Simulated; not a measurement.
# AlBH7NO2: what the fields show

The calculation's input:

```
crystal:
  periodic: [false, false, false]
  atoms:
    - { symbol: B, position_ang: [-0.07551, -0.097028, -0.140034] }
    - { symbol: H, position_ang: [-0.375348, -0.920704, 0.664244] }
    - { symbol: "N", position_ang: [1.249034, 0.523665, -0.042156] }
    - { symbol: H, position_ang: [1.997595, -0.069692, 0.265462] }
    - { symbol: H, position_ang: [1.539224, 1.057199, -0.84184] }
    - { symbol: O, position_ang: [-0.880873, 0.32393, -1.133003] }
    - { symbol: H, position_ang: [-1.778549, 0.020025, -1.046419] }
    - { symbol: O, position_ang: [-0.54693, 1.13295, 2.106871] }
    - { symbol: Al, position_ang: [1.005529, 1.804526, 1.677828] }
    - { symbol: H, position_ang: [2.273974, 1.301041, 2.510564] }
    - { symbol: H, position_ang: [0.974626, 3.279086, 1.091972] }
    - { symbol: H, position_ang: [-0.588273, 0.164602, 2.187411] }
basis:
  gaussian: { orbitals: "6-31G*" }
hamiltonian:
  xc: hf
relax:
  f_tol: 0.03
  max_steps: 50
output:
  orbitals: {}
```

Launched as:

```sh
dft run input.yaml --threads 1 --pin off --max-ram 2048MiB --backend cpu --events-out ev --progress --plain --runs-dir out
```

The fields are those of the run's last geometry, not of the input's.

Level of theory: RHF/6-31G*.

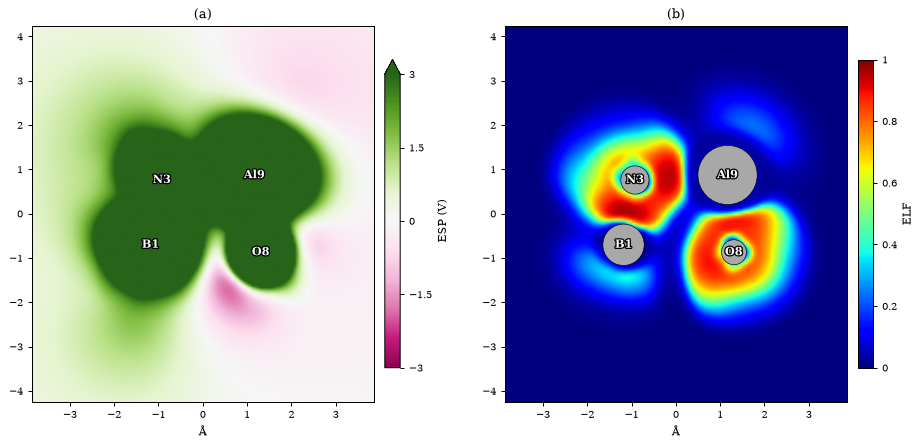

Figure 1. (a) molecular electrostatic potential; (b) electron localisation function on the plane of atoms N3, Al9 and O8. Grey discs cover the atomic cores in the ELF map.

Question: Interpret the plot.

Answer:
- The section cuts through B, N, O and Al sites.
- B–N (1.49 Å): the ELF peaks at about 0.95 between the atoms; a polar covalent bond.
- Al–O (1.75 Å): the ELF peaks at about 0.90 in the valence shell of O, 0.7 Å from its nucleus, and is about 0.40 at the midpoint.
- Al–N (2.09 Å): the ELF peaks at about 0.95 in the valence shell of N, 0.8 Å from its nucleus, and is about 0.75 at the midpoint.
- In this plane, outside the dense part of the molecule, the potential is most negative (−1.8 V) near O8.

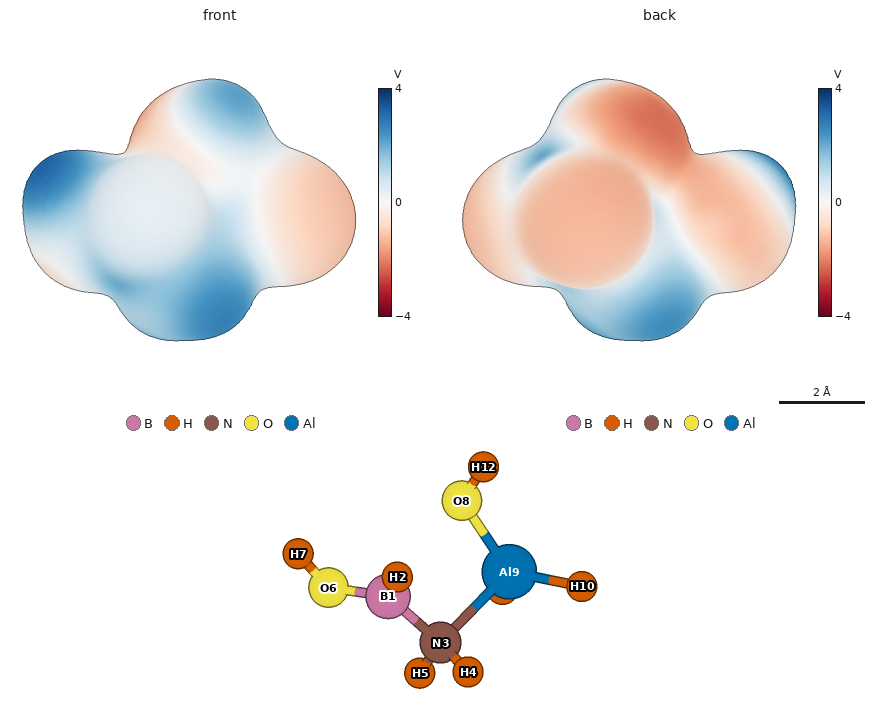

Figure 2. The electrostatic potential painted on the density surface at 0.002 e/bohr³, seen from the front and from behind; the colour scale runs from red (negative) to blue (positive). The bare structure is drawn below in the same view.

Question: Where is the surface potential most negative and most positive?

Answer: The most negative region (about −2.2 V) lies over O8, the most positive (about +3.1 V) over H7. O8 is a likely acceptor of a hydrogen bond.

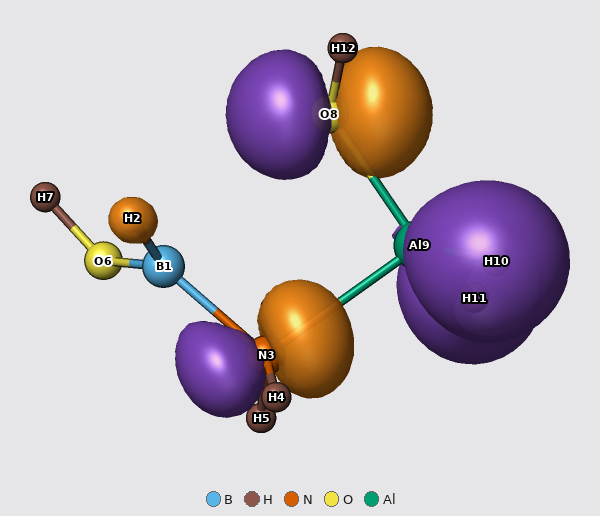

Figure 3. The HOMO−1 at ±0.15 Å⁻³ᐟ² (orange and purple are the two phases), seen across its widest extent.

Question: Where does this orbital lie, and at what energy?

Answer: By Hirshfeld shares it lies mainly on O8 (about 25 %), Al9 (about 25 %), H10 (about 20 %), H11 (about 15 %) and N3 (about 10 %). Its energy is −11.70 eV.

The run behind this (12 atoms in its input) needed 39 s (wall time) on one thread of Arm Neoverse V1, with a peak memory of 0.17 GiB. The host was shared, so the time is rough. The program was a development build.
